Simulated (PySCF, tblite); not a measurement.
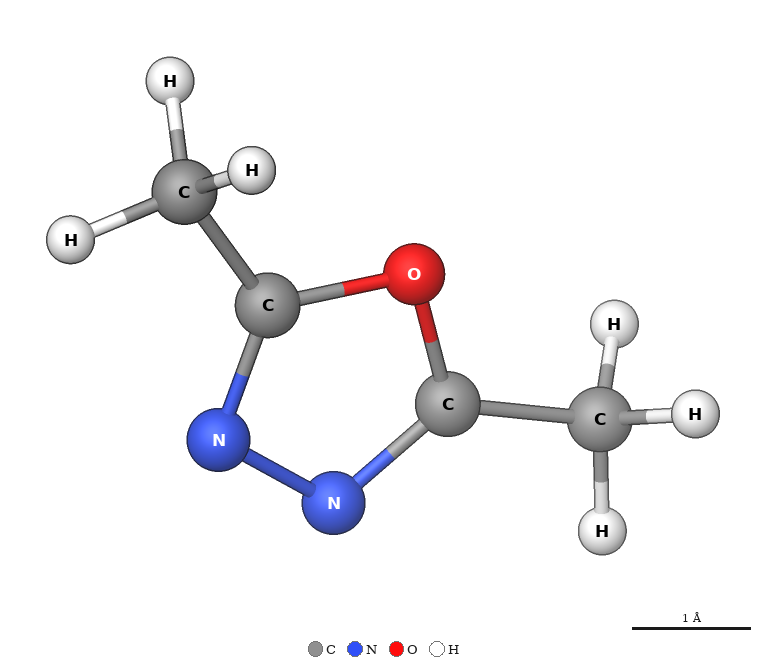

A ball-and-stick model of a molecule. Every bond is drawn as one stick, whatever its order.

Computed geometry: GFN2-xTB optimisation. A GFN2-xTB frequency run at this geometry shows a minimum.

**Give the formula.**

C₄H₆N₂O, 13 atoms: 4 carbon, 6 hydrogen, 2 nitrogen and 1 oxygen.

**How many bonds of each kind are drawn?**

6 C–H, 2 C–C, 2 C–N, 2 C–O, 1 N–N.

**Does it have rings?**

Independent rings (smallest set): 1 of 5 members, 1 of them aromatic.

**How many sets of symmetry-equivalent atoms are there?**

6: 2 C, 2 C, 2 N, 1 O, 4 H, 2 H.

The parts below concern this one geometry. Atoms keep their numbers from picture to picture.

### Geometry

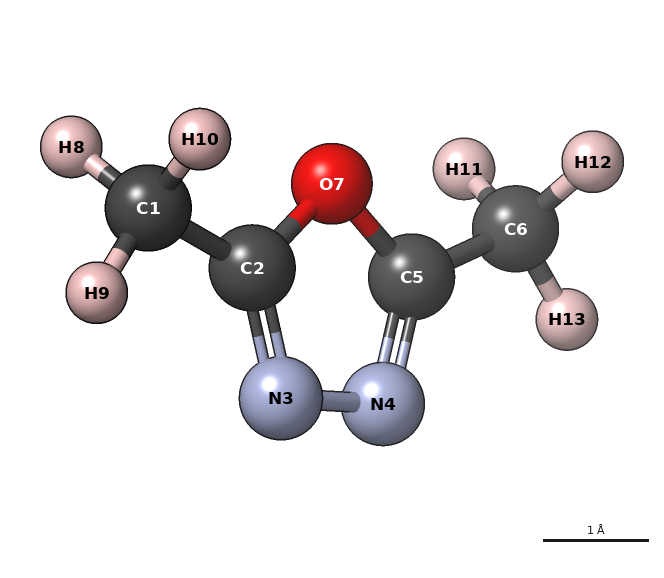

Numbered structure. A GFN2-xTB frequency run at this geometry shows a minimum.

Which atoms are bonded, and how long are the bonds?

```json
{"bond": "C1–C2", "length (Å)": "1.476", "order": "single"}
{"bond": "C1–H8", "length (Å)": "1.089", "order": "single"}
{"bond": "C1–H9", "length (Å)": "1.085", "order": "single"}
{"bond": "C1–H10", "length (Å)": "1.089", "order": "single"}
{"bond": "C2–N3", "length (Å)": "1.290", "order": "aromatic"}
{"bond": "C2–O7", "length (Å)": "1.357", "order": "aromatic"}
{"bond": "N3–N4", "length (Å)": "1.353", "order": "aromatic"}
{"bond": "N4–C5", "length (Å)": "1.290", "order": "aromatic"}
{"bond": "C5–C6", "length (Å)": "1.476", "order": "single"}
{"bond": "C5–O7", "length (Å)": "1.357", "order": "aromatic"}
{"bond": "C6–H11", "length (Å)": "1.089", "order": "single"}
{"bond": "C6–H12", "length (Å)": "1.089", "order": "single"}
{"bond": "C6–H13", "length (Å)": "1.085", "order": "single"}
```

### Dipole moment

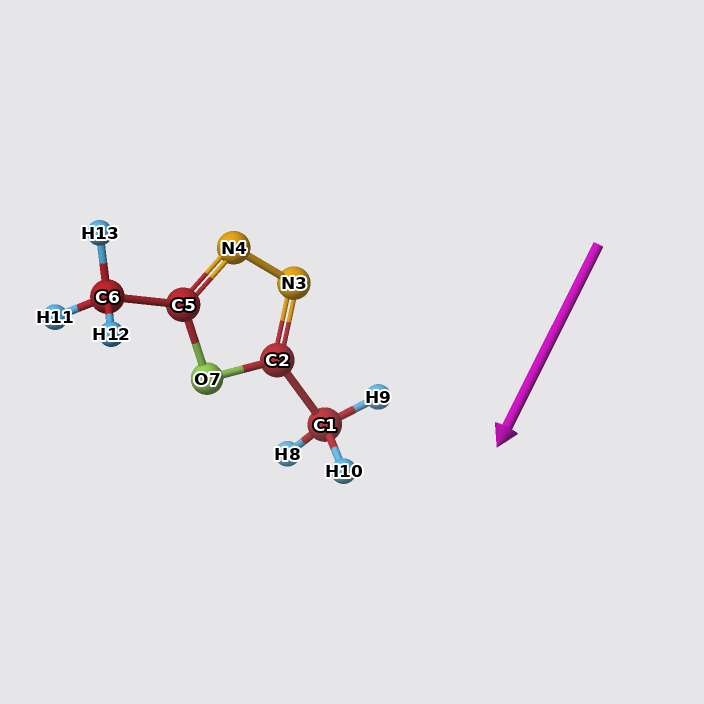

The arrow beside the molecule shows the direction of the dipole moment, from the negative to the positive end (its length means nothing). A GFN2-xTB frequency run at this geometry shows a minimum. Properties computed with PBE0/pcSseg-1, gas phase (PySCF 2.14.0).

**Estimate the dipole moment.**

3.64 D; it points from the side of N3, N4 to the side of H8, H10, H11, H12 (the outermost atoms at the two ends).

### NMR shielding

The questions are on isotropic NMR shieldings of the C atoms. A GFN2-xTB frequency run at this geometry shows a minimum. Level of theory: GIAO PBE0/pcSseg-1 NMR shielding, non-relativistic, gas phase (PySCF 2.14.0).

Give the isotropic NMR shieldings of the C atoms atom by atom.

```tsv
atom	σ (ppm)
C1	173.3
C2	16.7
C5	16.7
C6	173.3
```

### Charges

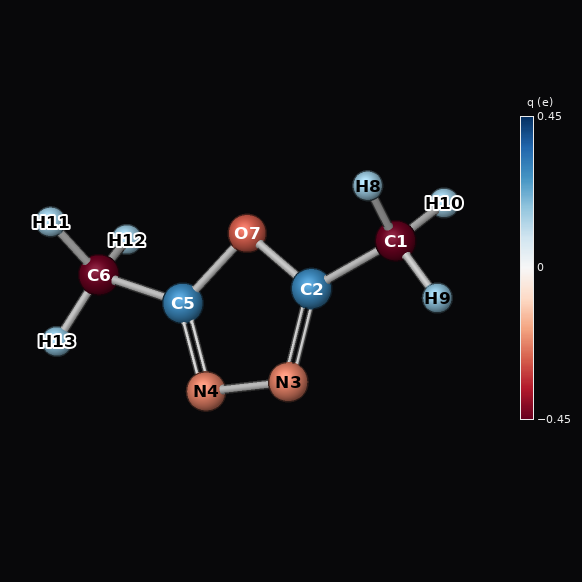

Atoms are coloured by their IAO charges. A GFN2-xTB frequency run at this geometry shows a minimum. Method: PBE0/pcSseg-1, gas phase (PySCF 2.14.0).

**Which atom carries the highest charge (most positive or least negative)?**

C2, C5 (0.29 e).

**And the lowest?**

C1, C6 (−0.45 e).

List the IAO charges.

| atom | value (e) |
| --- | --- |
| C1 | −0.45 |
| C2 | 0.29 |
| N3 | −0.23 |
| N4 | −0.23 |
| C5 | 0.29 |
| C6 | −0.45 |
| O7 | −0.27 |
| H8 | 0.17 |
| H9 | 0.18 |
| H10 | 0.17 |
| H11 | 0.17 |
| H12 | 0.17 |
| H13 | 0.18 |

Time and hardware: one of the runs behind this, the PBE0/pcSseg-1 NMR shielding run (13 atoms in its input), needed 37 s of wall time on one thread (processor not recorded).
